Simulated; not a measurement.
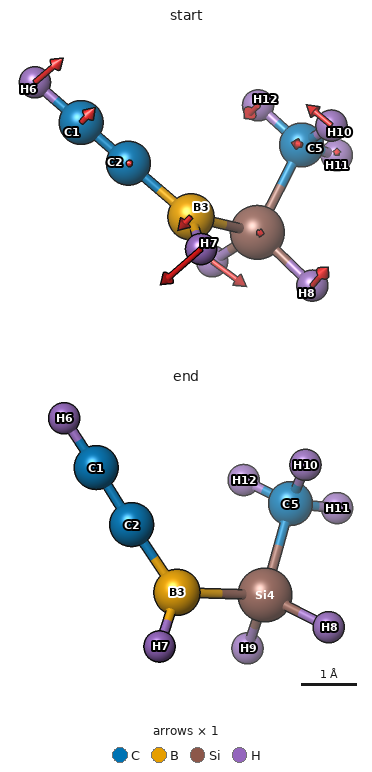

The structure of C₃H₇BSi (coarse preliminary run) before (top) and after (bottom) a relaxation, at one scale. The red arrows give the displacements, at their true length.

Style: ball-and-stick. Shown at a tilt.

The start comes from a force field.

The calculation used an electronic-structure code, RKS PBE-D4/def2-SVP. (force threshold 0.03 eV/Å; at most 200 steps)

### Summarise the run.

Over 19 accepted moves (20 points after the start) the energy falls by 0.786 eV. Largest force component: 12 eV/Å at the start, 0.019 eV/Å at the end. The line search rejected the trial step at point 9 of the run, counted from 0. The atom that moves furthest after the best rigid fit is H7 (1.16 Å). By element the largest moves are H 1.16 Å, C 0.45 Å, B 0.39 Å, Si 0.16 Å. Among the contacts that change: B3–Si4 1.878 → 2.024 Å, C1–C2 1.148 → 1.236 Å, Si4–H8 1.447 → 1.513 Å, C1–H6 1.133 → 1.083 Å. Among the angles between lasting bonds that change: Si4–C5–H10 105.4° → 110.4°, H10–C5–H11 112.9° → 108.3°, B3–Si4–H8 112.5° → 109.3°. Among other motions, groups turn about B3–Si4 by about 50°. The run took 18 s on 4 threads of AMD EPYC 7B13 (shared host).
